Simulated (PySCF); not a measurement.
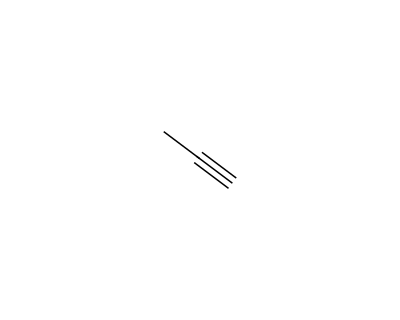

The drawing above gives the connectivity. The geometry was computed by an optimisation with PBE0-D3(BJ)/def2-SVP. No frequency run is at hand to confirm it as a minimum.

Describe the 3D structure.

Formula C₃H₄. Its SMILES string is `C#CC`. It has no ring. Among its groups: alkyne. The point group is C3v. Coordination: 2 C linear; 1 C tetrahedral.

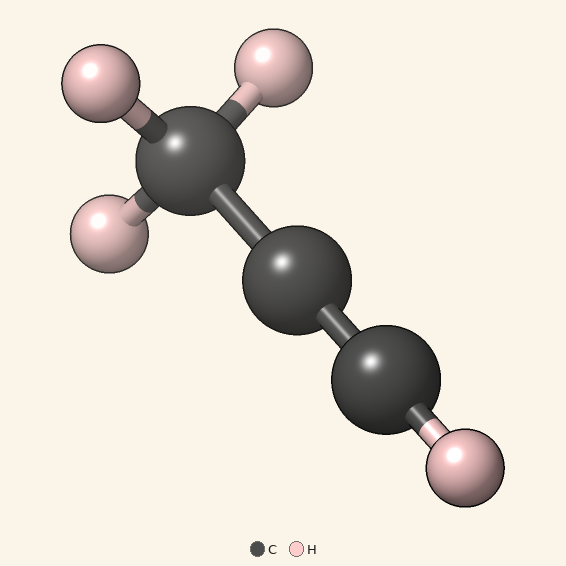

Cost: the PBE0-D3(BJ)/def2-SVP geometry optimisation behind this (7 atoms in its input) took 7.3 s (wall time) on one thread of Arm Neoverse V1, with a peak memory of 0.27 GiB. The host was shared with other jobs.
